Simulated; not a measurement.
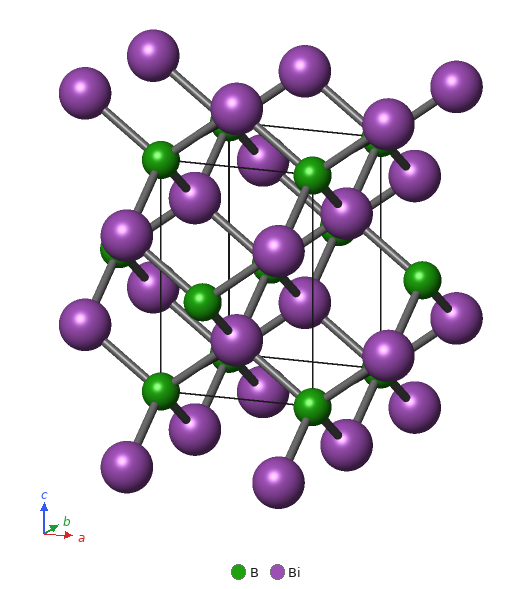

Drawn in the ball-and-stick manner and seen slightly off an axis. One conventional unit cell is framed, with atoms on its boundary repeated. Atoms outside the box are added where they are bonded to one inside.

BiB, space group Imm2 (No. 44), a = 3.804 Å, b = 3.959 Å, c = 5.490 Å, α = 90.00°, β = 90.00°, γ = 90.00°. The structure comes from a structure type filled with these elements by a generator (whether the compound takes this form wasn't checked). The cell was then strained or its atoms displaced on purpose. It was the input of a calculation with the program.

This one geometry was computed with an electronic-structure code (DFT, plane waves, PAW) at three levels of theory: PBE, r2SCAN and HSE06. It was relaxed with r2SCAN and then strained.

**Which level gives the highest pressure at this volume, and what does that say about its equilibrium volume?**

Highest: PBE (1.4 GPa), which points to the largest equilibrium volume. Lowest, with the smallest volume: HSE06 (-1.7 GPa). Levels within 0.5 GPa of each other can't be told apart.

**How does the band gap change with the level of theory?**

PBE: a gap of 0.09 eV, indirect; r2SCAN: a gap of 0.17 eV, indirect; HSE06: a gap of 0.59 eV, indirect.

**Collect the results in a table.**

| level | cutoff (eV) | k-mesh of the run's cell | gap (eV) | pressure (GPa) |
| --- | --- | --- | --- | --- |
| PBE | 420 | 8×8×8 | 0.09 | 1.4 |
| r2SCAN | 500 | 8×8×8 | 0.17 | 0.1 |
| HSE06 | 420 | 6×6×6 | 0.59 | -1.7 |

Gaps are taken on the k-mesh, the band path or extra points of each run.

Wall time of the runs with 2 atoms in the input: PBE single point, 5.3 s; r2SCAN single point, 7.7 s; HSE06 single point, 89 s. They ran on 2 threads of Intel Xeon Platinum 8259CL (Skylake/Cascade Lake). Launch command: `dft run input.yaml --threads 2 --pin off --max-ram 2211MiB --backend cpu --events-out ev --progress --plain --runs-dir out`. This isn't a like-for-like benchmark. The hosts were shared, and the program was a development build.
